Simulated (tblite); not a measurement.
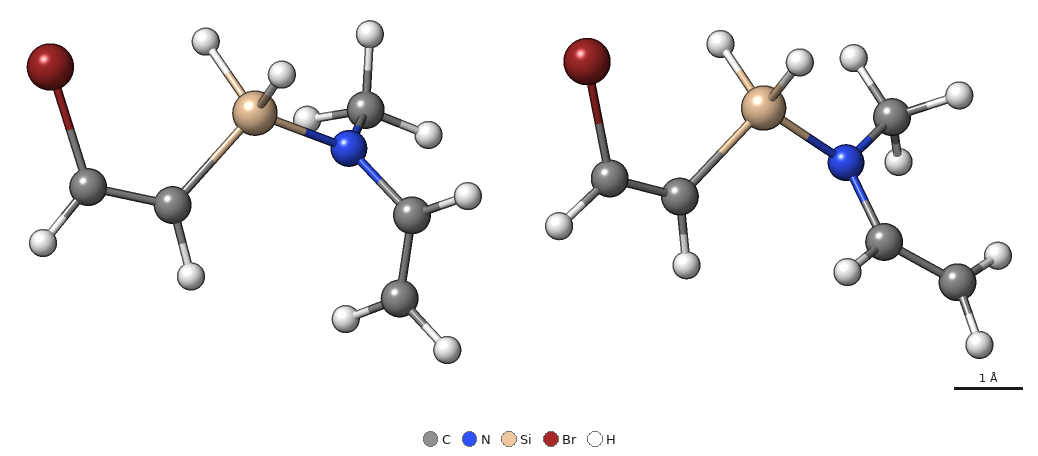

Two geometries of C$_{5}$H$_{10}$BrNSi, drawn at one scale. One is the start of a relaxation, the other its converged end. Style: ball-and-stick. Shown at a tilt.

Method: GFN2-xTB geometry optimisation, gas phase (tblite). 

Q: Which one is relaxed?

A: The right one is the relaxed one. After 162 geometry steps the energy has fallen by 19.9 kcal/mol. The largest move after the best rigid fit is that of an H atom, 2.36 Å. By element the largest moves are H 2.36 Å, Br 0.86 Å, C 0.82 Å, N 0.43 Å, Si 0.29 Å. Some distances before and after: Br–Si 3.245 → 3.344 Å, C–H 1.141 → 1.086 Å, C–N 1.431 → 1.381 Å, N–Si 1.772 → 1.730 Å. Among the angles between lasting bonds that change: Br–C–H 121.5° → 112.0°, C–C–N 118.0° → 127.4°, C–C–H 117.7° → 125.8°. Among other motions, groups turn about C–N by about 90°, C–N by about 70°, N–Si by about 25°. Cost: 2.5 s on 1 thread of Arm Neoverse N1, with other jobs on the host.
